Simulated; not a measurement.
The U²¹⁺ ion; electrons: [Xe] 4f14 5d1 6s2 (high spin). Computed with the in-house radial solver: scalar-relativistic Kohn-Sham, LDA (Slater exchange, Perdew-Wang correlation), spin-polarised, spherical densities, point nucleus.

```
Z 92
configuration [Xe] 4f14 5d1 6s2 6p0 7s0
relativity scalar-relativistic
functional lda,pw
spin polarised
nucleus point
c 137.035999084
```

Wanted: the radial probability densities P² of 6s up and 5p up.

5p up: outer maximum at 0.679 bohr, ⟨r⟩ = 0.701 bohr, 3 nodes, eigenvalue −642.4 eV; 6s up: outer maximum at 1.13 bohr, ⟨r⟩ = 1.12 bohr, 5 nodes, eigenvalue −402.5 eV.

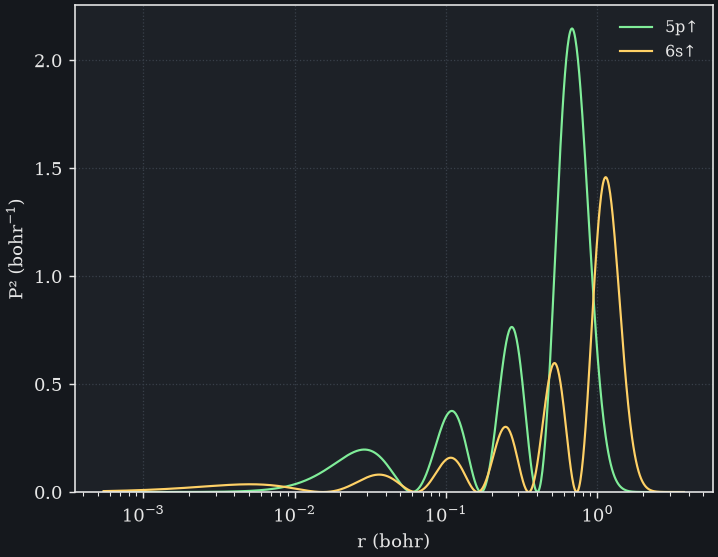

Cost: the run behind this took 0.25 s on one thread (processor not recorded).
